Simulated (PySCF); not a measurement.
**C₆H₉ClSi: density, localisation and related maps**

```xyz
17

C     3.1420   -0.5583    1.0034
C     1.9120   -0.3321    0.6663
C     0.6812   -0.0698    0.3535
C    -0.1555   -0.8973   -0.6006
C    -1.6229   -0.7345   -0.2074
C    -1.9018    0.7495    0.0424
Si   -0.3754    1.3564    1.0062
Cl    0.2627    3.1884    0.4310
H     3.9681   -0.1404    0.4509
H     3.3946   -1.1778    1.8489
H    -0.0054   -0.5172   -1.6155
H     0.1486   -1.9450   -0.5856
H    -2.2779   -1.1386   -0.9816
H    -1.8068   -1.2931    0.7130
H    -1.9908    1.2739   -0.9107
H    -2.8468    0.8798    0.5656
H    -0.5330    1.3679    2.4599
```

Geometry: GFN2-xTB.

All numbers below come from PBE0/pcSseg-1, SCF density, gas phase, non-relativistic (PySCF).

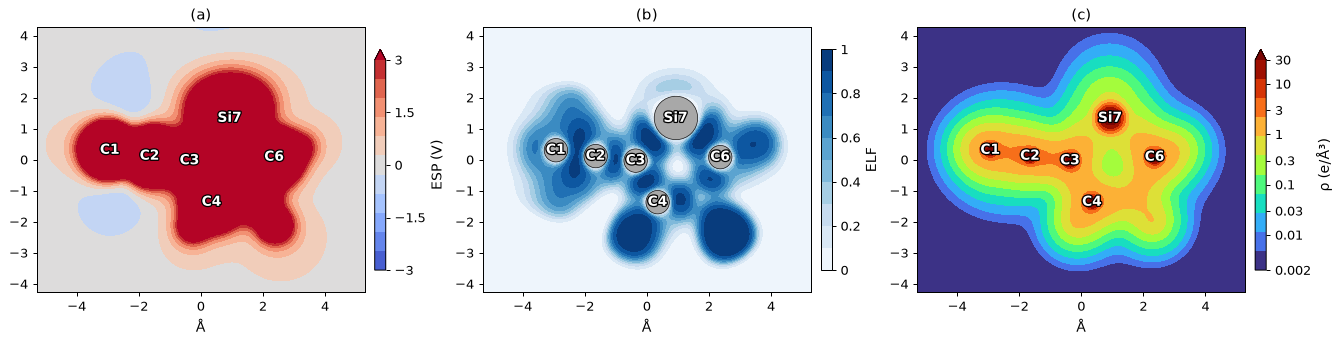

Figure 1. (a) electrostatic potential; (b) ELF; (c) electron density on the plane of atoms C3, Si7 and C6. Grey discs cover the atomic cores in the ELF map.

What do the fields say about this system?

- The section cuts through C and Si sites.
- C–C (1.30 Å): ρ at the midpoint is about 2.4 e/Å³; the ELF peaks at about 0.90 between the atoms (a short, multiple covalent bond).
- C–Si (1.89 Å): the density is about 0.91 e/Å³ at the midpoint; the ELF peaks at about 0.95 between the atoms: a covalent bond.
- In this plane, outside the dense part of the molecule, the potential is most negative (−0.7 V) near C1.

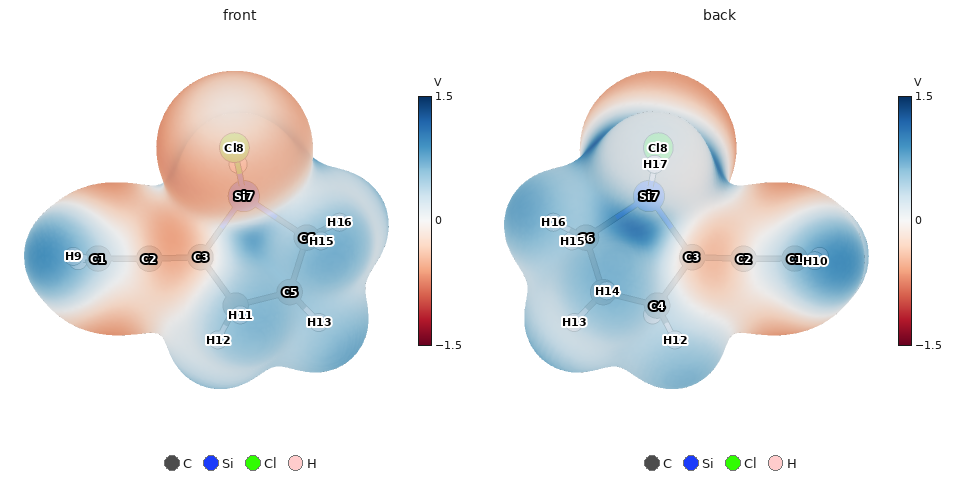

Figure 2. The electrostatic potential painted on the density surface at 0.002 e/bohr³, seen from the front and from behind; the colour scale runs from red (negative) to blue (positive).

Describe the electrostatic potential map.

The most negative region (about −0.7 V) lies over C1 and Cl8, the most positive (about +1.0 V) over Si7.

The PBE0/pcSseg-1 NMR shielding run behind this (17 atoms in its input) took 61 s of wall time on one thread of Intel Xeon Platinum 8259CL, with a peak memory of 0.86 GiB. The host was shared with other jobs.
